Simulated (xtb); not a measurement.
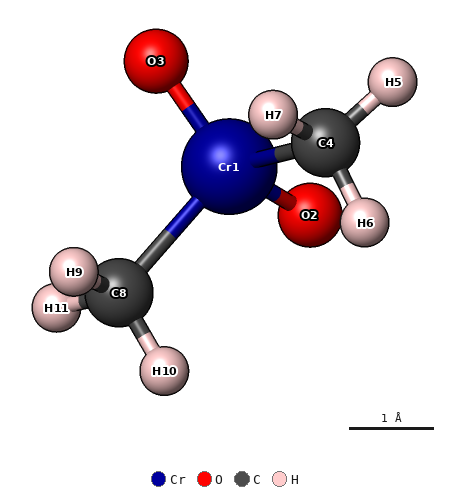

*The structure as given in the input (ball-and-stick view, seen at a tilt; atoms are numbered from 1 in the order of the input). Sticks mark near contacts.*

Bond lengths as drawn: Cr–O 1.54 Å, C–Cr 2.05 Å and C–H 1.09 to 1.10 Å.

Geometry relaxation, with input and output: C$_{2}$H$_{6}$CrO$_{2}$ (part 1 of 5)

- system: C$_{2}$H$_{6}$CrO$_{2}$, SMILES [CH3][Cr]([CH3])(=[O])=[O]
- method: GFN1-xTB (xtb 6.7.1)

The geometry comes from this level: GFN2-xTB.

### The program's output
```
* xtb version 6.7.1
   ID    Z sym.   atoms
    1   24 Cr     1
    2    8 O      2, 3
    3    6 C      4, 8
    4    1 H      5-7, 9-11

           -------------------------------------------------
          |                Calculation Setup                |
           -------------------------------------------------

          program call               : xtb struc.xyz -I xtb.inp --ohess vtight --gfn1 -P 1
          coordinate file            : struc.xyz
          omp threads                :                     1

########################################################################
[WARNING] Please study the warnings concerning your input carefully
-1- prog_main_parseArguments: The use of '--gfn1' is discouraged, please use '--gfn 1' next time
########################################################################

           -------------------------------------------------
          |                 G F N 1 - x T B                 |
           -------------------------------------------------

      * Hamiltonian:
        H0-scaling (s, p, d)           1.850000    2.250000    2.000000
        zeta-weighting                 0.000000
      * Dispersion:
        s8                             2.400000
        a1                             0.630000
        a2                             5.000000
        s9                             0.000000
      * Repulsion:
        kExp                           1.500000
        rExp                           1.000000
      * Coulomb:
        alpha                          2.000000
        third order                    atomic
        anisotropic                    false
      * Halogen bond correction:
        rad-scale                      1.300000
        damping                        0.440000

          ...................................................
          :                      SETUP                      :
          :.................................................:
          :  # basis functions                  38          :
          :  # atomic orbitals                  37          :
          :  # shells                           23          :
          :  # electrons                        32          :
          :  # halogen bonds                     0          :
          :  max. iterations                   250          :
          :  Hamiltonian                  GFN1-xTB          :
          :  restarted?                      false          :
          :  GBSA solvation                  false          :
          :  PC potential                    false          :
          :  electronic temp.          300.0000000     K    :
          :  accuracy                    1.0000000          :
          :  -> integral cutoff          0.2500000E+02      :
          :  -> integral neglect         0.1000000E-07      :
          :  -> SCF convergence          0.1000000E-05 Eh   :
          :  -> wf. convergence          0.2000000E-04 e    :
          :  Broyden damping             0.4000000          :
          :  net charge                          0          :
          :  unpaired electrons                  0          :
          ...................................................

 iter      E             dE          RMSdq      gap      omega  full diag
   1    -17.9486406 -0.179486E+02  0.118E+01    1.06       0.0  T
   2    -12.4982435  0.545040E+01  0.159E+01    6.60       1.0  T
   3    -18.4429213 -0.594468E+01  0.613E+00    1.99       1.0  T
   4    -18.0115607  0.431361E+00  0.180E+01    0.24       1.0  T
   5    -18.5031921 -0.491631E+00  0.367E+00    1.71       1.0  T
   6    -18.6642275 -0.161035E+00  0.240E+00    1.73       1.0  T
   7    -18.7152463 -0.510188E-01  0.220E+00    1.44       1.0  T
   8    -18.6975730  0.176733E-01  0.243E+00    1.43       1.0  T
   9    -18.7761462 -0.785731E-01  0.739E-01    1.53       1.0  T
  10    -18.7874217 -0.112755E-01  0.179E-01    1.58       1.0  T
  11    -18.7857877  0.163393E-02  0.324E-01    1.59       1.0  T
  12    -18.7871080 -0.132027E-02  0.160E-01    1.57       1.0  T
  13    -18.7874328 -0.324782E-03  0.870E-02    1.57       1.0  T
  14    -18.7875644 -0.131646E-03  0.425E-03    1.56       7.1  T
  15    -18.7875647 -0.279203E-06  0.226E-03    1.56      13.3  T
  16    -18.7875648 -0.653142E-07  0.114E-03    1.56      26.4  T
  17    -18.7875648 -0.219581E-07  0.582E-05    1.56     518.0  T
  18    -18.7875648  0.980336E-10  0.935E-05    1.56     322.3  T

   *** convergence criteria satisfied after 18 iterations ***

         #    Occupation            Energy/Eh            Energy/eV
      -------------------------------------------------------------
         1        2.0000           -0.7754223             -21.1003
       ...           ...                  ...                  ...
        10        2.0000           -0.5599955             -15.2383
        11        2.0000           -0.5580679             -15.1858
        12        2.0000           -0.5530858             -15.0502
        13        2.0000           -0.5527937             -15.0423
        14        2.0000           -0.5283512             -14.3772
        15        2.0000           -0.5027945             -13.6817
        16        2.0000           -0.5007901             -13.6272 (HOMO)
        17                         -0.4432984             -12.0628 (LUMO)
        18                         -0.3809131             -10.3652
        19                         -0.3611033              -9.8261
        20                         -0.3425217              -9.3205
        21                         -0.2939846              -7.9997
       ...                                ...                  ...
        37                          0.5561196              15.1328
      -------------------------------------------------------------
                  HL-Gap            0.0574917 Eh            1.5644 eV
             Fermi-level           -0.4719893 Eh          -12.8435 eV

 SCC (total)                   0 d,  0 h,  0 min,  0.015 sec
 SCC setup                      ...        0 min,  0.000 sec (  0.674%)
 Dispersion                     ...        0 min,  0.000 sec (  0.292%)
 classical contributions        ...        0 min,  0.000 sec (  0.075%)
 integral evaluation            ...        0 min,  0.003 sec ( 17.813%)
 iterations                     ...        0 min,  0.007 sec ( 44.770%)
 molecular gradient             ...        0 min,  0.005 sec ( 35.335%)
 printout                       ...        0 min,  0.000 sec (  0.935%)

         :::::::::::::::::::::::::::::::::::::::::::::::::::::
         ::                     SUMMARY                     ::
         :::::::::::::::::::::::::::::::::::::::::::::::::::::
         :: total energy             -18.615591729728 Eh    ::
         :: gradient norm              0.035964501288 Eh/a0 ::
         :: HOMO-LUMO gap              1.564429020406 eV    ::
         ::.................................................::
         :: SCC energy               -18.787564788509 Eh    ::
         :: -> electrostatic           0.146645824912 Eh    ::
         :: repulsion energy           0.175658500685 Eh    ::
         :: dispersion energy         -0.003685441903 Eh    ::
         :: halogen bond corr.         0.000000000000 Eh    ::
         :: add. restraining           0.000000000000 Eh    ::
         :: total charge               0.000000000000 e     ::
         :::::::::::::::::::::::::::::::::::::::::::::::::::::

      -----------------------------------------------------------
     |                   =====================                   |
     |                        A N C O P T                        |
     |                   =====================                   |
     |               Approximate Normal Coordinate               |
     |                Rational Function Optimizer                |
      -----------------------------------------------------------

          ...................................................
          :                      SETUP                      :
          :.................................................:
          :   optimization level         verytight          :
          :   max. optcycles                   220          :
          :   ANC micro-cycles                  20          :
          :   degrees of freedom                27          :
          :.................................................:
          :   RF solver                   davidson          :
          :   write xtbopt.log                true          :
          :   linear?                        false          :
          :   energy convergence         0.1000000E-06 Eh   :
          :   grad. convergence          0.2000000E-03 Eh/α :
          :   maximum RF displ.          1.0000000          :
          :   Hlow (freq-cutoff)         0.1000000E-01      :
          :   Hmax (freq-cutoff)         5.0000000          :
          :   S6 in model hess.         20.0000000          :
          ...................................................

generating ANC from exact Hessian ...
Using Lindh-Hessian (1995)
 Shifting diagonal of input Hessian by    8.4845968371001935E-003
 Lowest  eigenvalues of input Hessian
    0.000000    0.000000    0.000000    0.000000    0.000000    0.000000
    0.010000    0.013464    0.013784    0.023488    0.025449    0.028492
    0.031109    0.032190    0.036355    0.051047    0.051269    0.120260
 Highest eigenvalues
    1.045459    1.045648    1.058310    1.058847    1.464793    2.510911

........................................................................
.............................. CYCLE    1 ..............................
........................................................................

 iter      E             dE          RMSdq      gap      omega  full diag
   1    -18.7875648 -0.187876E+02  0.256E-05    1.56       0.0  T
   2    -18.7875648  0.155726E-09  0.943E-05    1.56     319.7  T
   3    -18.7875648 -0.165681E-09  0.677E-06    1.56    4452.9  T
     SCC iter.                  ...        0 min,  0.001 sec
     gradient                   ...        0 min,  0.005 sec
 * total energy  :   -18.6155917 Eh     change       -0.1509335E-09 Eh
   gradient norm :     0.0359649 Eh/α   predicted     0.0000000E+00 (-100.00%)
   displ. norm   :     0.2949359 α      lambda       -0.5446287E-02
   maximum displ.:     0.2143128 α      in ANC's #10, #1, #7, ...

........................................................................
.............................. CYCLE    2 ..............................
........................................................................

 iter      E             dE          RMSdq      gap      omega  full diag
   1    -18.8015233 -0.188015E+02  0.308E-01    1.71       0.0  T
   2    -18.7939268  0.759647E-02  0.614E-01    1.81       1.0  T
   3    -18.7999760 -0.604916E-02  0.415E-01    1.73       1.0  T
   4    -18.8014794 -0.150339E-02  0.248E-01    1.73       1.0  T
   5    -18.8022904 -0.811018E-03  0.102E-02    1.74       3.0  T
   6    -18.8022917 -0.133739E-05  0.245E-03    1.74      12.3  T
   7    -18.8022918 -0.785638E-07  0.597E-04    1.74      50.5  T
   8    -18.8022918 -0.177574E-08  0.492E-04    1.74      61.2  T
   9    -18.8022918 -0.250300E-08  0.249E-04    1.74     120.9  T
  10    -18.8022918 -0.841062E-09  0.622E-06    1.74    4850.9  T
  11    -18.8022918 -0.479616E-12  0.212E-06    1.74   14250.4  T
     SCC iter.                  ...        0 min,  0.004 sec
     gradient                   ...        0 min,  0.005 sec
 * total energy  :   -18.6196042 Eh     change       -0.4012486E-02 Eh
   gradient norm :     0.0198296 Eh/α   predicted    -0.2960020E-02 ( -26.23%)
   displ. norm   :     0.2175119 α      lambda       -0.2386353E-02
   maximum displ.:     0.1562237 α      in ANC's #10, #1, #19, ...

........................................................................
.............................. CYCLE    3 ..............................
........................................................................

 iter      E             dE          RMSdq      gap      omega  full diag
   1    -18.8149998 -0.188150E+02  0.166E-01    1.89       0.0  T
   2    -18.8137955  0.120431E-02  0.236E-01    1.93       1.0  T
   3    -18.8141564 -0.360933E-03  0.268E-01    1.89       1.0  T
   4    -18.8149922 -0.835814E-03  0.931E-02    1.89       1.0  T
   5    -18.8151101 -0.117901E-03  0.808E-03    1.90       3.7  T
   6    -18.8151110 -0.866677E-06  0.949E-04    1.90      31.8  T
   7    -18.8151110 -0.986205E-08  0.434E-04    1.90      69.4  T
   8    -18.8151110 -0.164719E-08  0.334E-04    1.90      90.4  T
   9    -18.8151110 -0.143508E-08  0.445E-05    1.90     678.3  T
  10    -18.8151110 -0.260449E-10  0.214E-06    1.90   14107.8  T
     SCC iter.                  ...        0 min,  0.003 sec
     gradient                   ...        0 min,  0.005 sec
 * total energy  :   -18.6208354 Eh     change       -0.1231180E-02 Eh
   gradient norm :     0.0069767 Eh/α   predicted    -0.1249630E-02 (   1.50%)
   displ. norm   :     0.0471075 α      lambda       -0.1737152E-03
   maximum displ.:     0.0332773 α      in ANC's #7, #10, #1, ...

........................................................................
.............................. CYCLE    4 ..............................
........................................................................

 iter      E             dE          RMSdq      gap      omega  full diag
   1    -18.8156060 -0.188156E+02  0.351E-02    1.92       0.0  T
   2    -18.8155727  0.332889E-04  0.491E-02    1.91       1.0  T
   3    -18.8155871 -0.143703E-04  0.470E-02    1.92       1.0  T
   4    -18.8156213 -0.342781E-04  0.121E-02    1.92       2.5  T
   5    -18.8156232 -0.190081E-05  0.625E-04    1.92      48.2  T
   6    -18.8156232 -0.290451E-08  0.236E-04    1.92     127.7  T
   7    -18.8156232 -0.649102E-09  0.137E-04    1.92     220.4  T
   8    -18.8156232 -0.298979E-09  0.138E-05    1.92    2183.8  T
     SCC iter.                  ...        0 min,  0.003 sec
     gradient                   ...        0 min,  0.005 sec
 * total energy  :   -18.6209841 Eh     change       -0.1487149E-03 Eh
   gradient norm :     0.0061494 Eh/α   predicted    -0.8704918E-04 ( -41.47%)
   displ. norm   :     0.1539062 α      lambda       -0.4319616E-03
   maximum displ.:     0.0989130 α      in ANC's #1, #10, #7, ...

........................................................................
.............................. CYCLE    5 ..............................
........................................................................

 iter      E             dE          RMSdq      gap      omega  full diag
   1    -18.8144248 -0.188144E+02  0.933E-02    1.97       0.0  T
   2    -18.8144672 -0.424103E-04  0.765E-02    1.95       1.0  T
   3    -18.8144818 -0.145840E-04  0.643E-02    1.95       1.0  T
   4    -18.8145553 -0.735318E-04  0.273E-02    1.96       1.1  T
   5    -18.8145651 -0.980855E-05  0.140E-03    1.96      21.6  T
   6    -18.8145652 -0.238593E-07  0.233E-04    1.96     129.6  T
   7    -18.8145652 -0.496023E-09  0.134E-04    1.96     224.4  T
   8    -18.8145652 -0.170211E-09  0.442E-05    1.96     682.3  T
     SCC iter.                  ...        0 min,  0.003 sec
     gradient                   ...        0 min,  0.005 sec
 * total energy  :   -18.6212249 Eh     change       -0.2408372E-03 Eh
   gradient norm :     0.0025462 Eh/α   predicted    -0.2210951E-03 (  -8.20%)
   displ. norm   :     0.0294243 α      lambda       -0.2888722E-04
   maximum displ.:     0.0204857 α      in ANC's #1, #10, #19, ...

........................................................................
.............................. CYCLE    6 ..............................
........................................................................
```

Cost: the xtb run behind this (11 atoms in its input) took 0.97 s of wall time on one thread of Arm Neoverse N1. Command: `xtb struc.xyz -I xtb.inp --ohess vtight --gfn1 -P 1 > out.txt 2> xtb.err`. The host was shared, so the time is rough.
